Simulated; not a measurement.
# Na on the In site in InP: how the atoms around it move

Na on the In site in InP, a crystal with space group F4̄3m: charge state −2, in a supercell of 64 atoms. The atoms were relaxed with PBE.

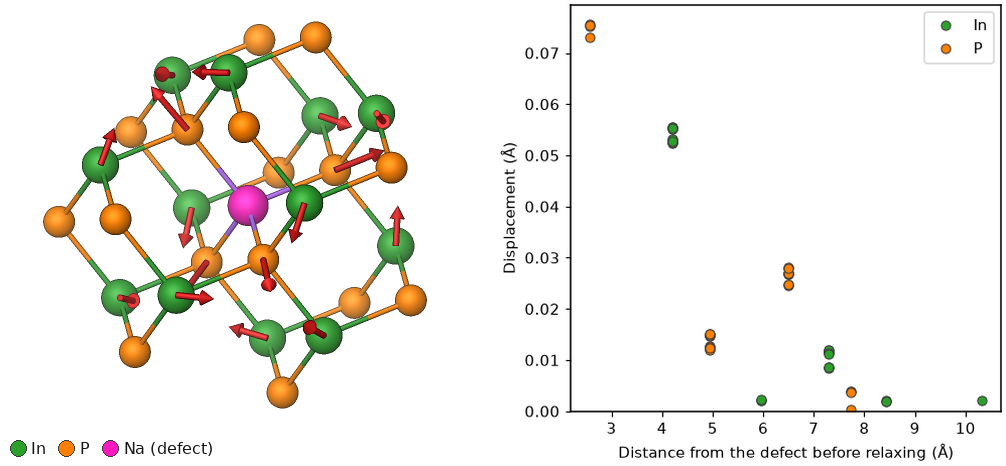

Left: the surroundings of the defect before relaxing, with arrows 20 times as long as the displacements. Right: how far each other atom moves.

The nearest neighbours of the Na atom are four P. Their distance from it grows from 2.58 to 2.66 Å on average. The largest displacement of another atom is 0.08 Å; beyond 6.0 Å, half the shortest distance between a defect and its periodic image, no atom moves by more than 0.03 Å.

Measured cost: 68 s on 4 threads of Arm Neoverse V1, shared host (relaxation of atoms, PBE, NaIn31P32, 64 atoms, charge -2, k-mesh 1×1×1, cutoff 420 eV).
